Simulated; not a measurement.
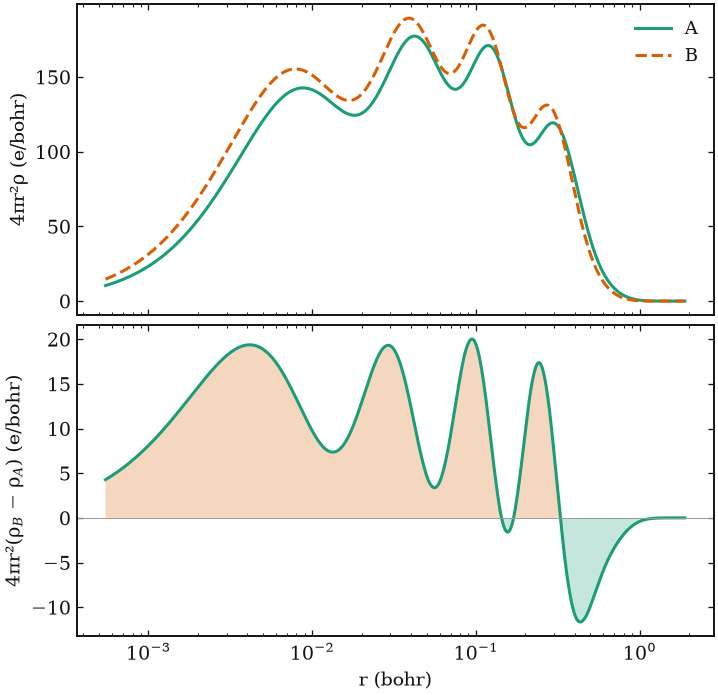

Two nuclei with the same 62 electrons, [Kr] 4d10 4f14 5s2, were computed: Bk³⁵⁺; U³⁰⁺. Computed with the in-house radial solver: Dirac Kohn-Sham, BLYP, spin-unpolarised, spherical densities, point nucleus.

The plot shows both radial densities and the radial density of run B less that of run A; on the logarithmic r axis, areas aren't charges.

Which run is A and which is B? Where does the charge move?

A is U³⁰⁺; B is Bk³⁵⁺. B holds 3.3 electrons more than A where the difference is positive (most at r = 0.095 bohr) and 3.3 electrons fewer where it is negative (most at r = 0.43 bohr), with no net change. The larger nuclear charge draws every shell in.

Two timed runs behind this took 0.1 s of wall time each, on one thread (processor not recorded).
